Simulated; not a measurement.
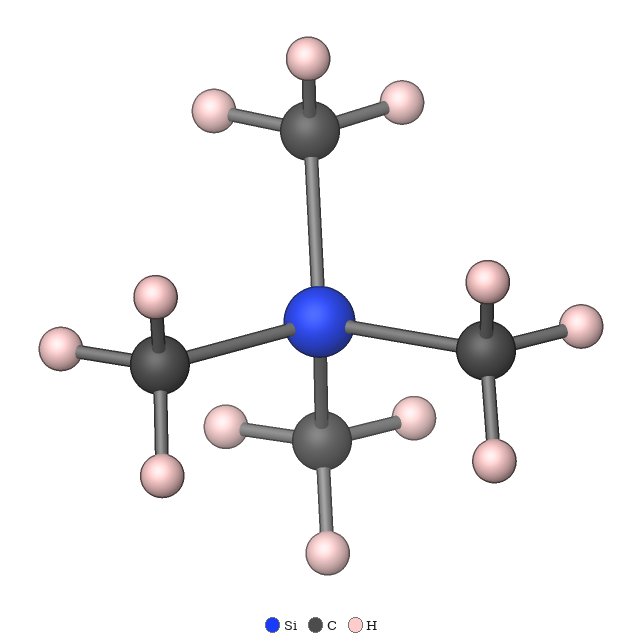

Source: calculation with the program.

A ball-and-stick model of a molecule.

What does the picture show?

Formula C4H12Si. This geometry has Td symmetry. Coordination: 1 Si tetrahedral; 4 C tetrahedral.

Timing: the PBE0-D4/def2-TZVP run behind this (17 atoms in its input) took 25 s of wall time on 8 threads of Intel Xeon 6975P-C. The host was shared, and the program was a development build.
